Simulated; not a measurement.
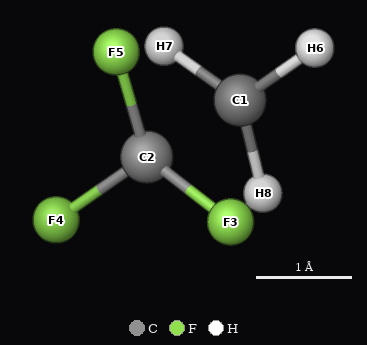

**Figure 1.** The structure (ball-and-stick view, seen at a tilt; atoms are numbered from 1 in the order of the input). Bond lengths as drawn: C–F 1.27 Å and C–H 1.09 Å.

## Two runs on C$_{2}$H$_{3}$F$_{3}$

System: C$_{2}$H$_{3}$F$_{3}$, charge +1, multiplicity 2.
Method of the first run: UKS PBE-D4/def2-TZVPP.

The geometry comes from this level: PBE0-D4/def2-TZVPP. Text and figures count atoms from 1; the logs count them from 0 in places.

**Input file, the first run**
```yaml
crystal:
  periodic: [false, false, false]
  atoms:
    - { symbol: C, position_ang: [1.74378728, -0.33380251, 0.05369725] }
    - { symbol: C, position_ang: [-0.17180228, 0.03757435, -0.0068264] }
    - { symbol: F, position_ang: [-0.56778799, -0.78326573, -0.89550752] }
    - { symbol: F, position_ang: [-0.18798413, 1.26673699, -0.33734254] }
    - { symbol: F, position_ang: [-0.52486623, -0.22238727, 1.18820975] }
    - { symbol: H, position_ang: [1.68443524, -1.38188641, 0.33706039] }
    - { symbol: H, position_ang: [2.01265486, 0.3898369, 0.81943484] }
    - { symbol: H, position_ang: [1.97562326, -0.09491634, -0.98142577] }
magnetization:
  spin_polarized: true
  initial_magnetization: 1
total_charge: 1
basis:
  gaussian: { orbitals: def2-TZVPP }
hamiltonian:
  xc: pbe
  dispersion: d4
```

Command:
```bash
dft run input.yaml --threads 4 --pin off --max-ram 10240MiB --backend cpu --events-out ev --progress --plain --runs-dir out
```

Hardware: 4 threads of Intel Xeon (Sapphire Rapids), 64 GiB of memory available, shared host.

**Output (the first run)**
```
Engine: dft, x86_64-unknown-linux-gnu
Functional definition: PBE
  parameter kappa = 0.804
  parameter beta = 0.06672455060314922
  exchange = pbe_x(kappa = kappa, mu = beta*pi^2/3)
  correlation = pbe_c(beta = beta)
1005 factors; their error is unknown
mean field evaluation 1: about -10247.7536 eV, gradient 5.3e1 eV
mean field evaluation 2: about -10239.6447 eV, gradient 7.5e1 eV
mean field evaluation 4: about -10256.2218 eV, gradient 2.5e0 eV
mean field evaluation 8: about -10256.2504 eV, gradient 3.7e-2 eV
mean field evaluation 16: about -10256.2296 eV, gradient 5.5e-5 eV
mean field -10256.22962068 eV, -376.9094866379 hartree, gradient 2.9e-5 eV, S^2 0.751660; 0 other end points of the search recorded, 0 dependent functions left out
reference -10256.22964881 eV, -376.9094876717 hartree; 21, 20 occupied and 176, 177 virtual orbitals, 1005 factors
Total energy: -10256.32139482 eV, -376.9128592753 hartree
```

The second run used a changed input.

**The two runs side by side**

| quantity | the first run | the second run |
| --- | --- | --- |
| outcome | converged | converged |
| total energy (hartree) | −376.912859 | −377.290927 |
| ⟨S²⟩ | 0.752 | 0.752 |
| basis functions | 197 | 197 |
| wall time (shared host) | 1.4 s | 2 s |

Which change of the input explains these differences?

The change (lines with − go, lines with + come):
```diff
-  xc: pbe
+  xc: { name: B3LYP }
```

The total energies belong to different methods, so their difference says nothing on which is more stable or more accurate. The functional changes from PBE to B3LYP.

**Output (the second run)**
```
Engine: dft, x86_64-unknown-linux-gnu
Functional definition: B3LYP
  parameter a0 = 0.2
  parameter ax = 0.72
  parameter ac = 0.81
  exchange = (1 - a0 - ax)*slater_x + ax*b88_x + a0*exact_x
  correlation = (1 - ac)*vwn_rpa_c + ac*lyp_c
1005 factors; their error is unknown
mean field evaluation 1: about -10259.2057 eV, gradient 5.1e1 eV
mean field evaluation 2: about -10254.9336 eV, gradient 6.5e1 eV
mean field evaluation 4: about -10266.4356 eV, gradient 1.3e0 eV
mean field evaluation 8: about -10266.4621 eV, gradient 3.4e-2 eV
mean field evaluation 16: about -10266.4621 eV, gradient 1.6e-5 eV
mean field -10266.46206465 eV, -377.2855220180 hartree, gradient 1.6e-5 eV, S^2 0.752073; 0 other end points of the search recorded, 0 dependent functions left out
reference -10266.46226123 eV, -377.2855292423 hartree; 21, 20 occupied and 176, 177 virtual orbitals, 1005 factors
Total energy: -10266.60913633 eV, -377.2909268024 hartree
```
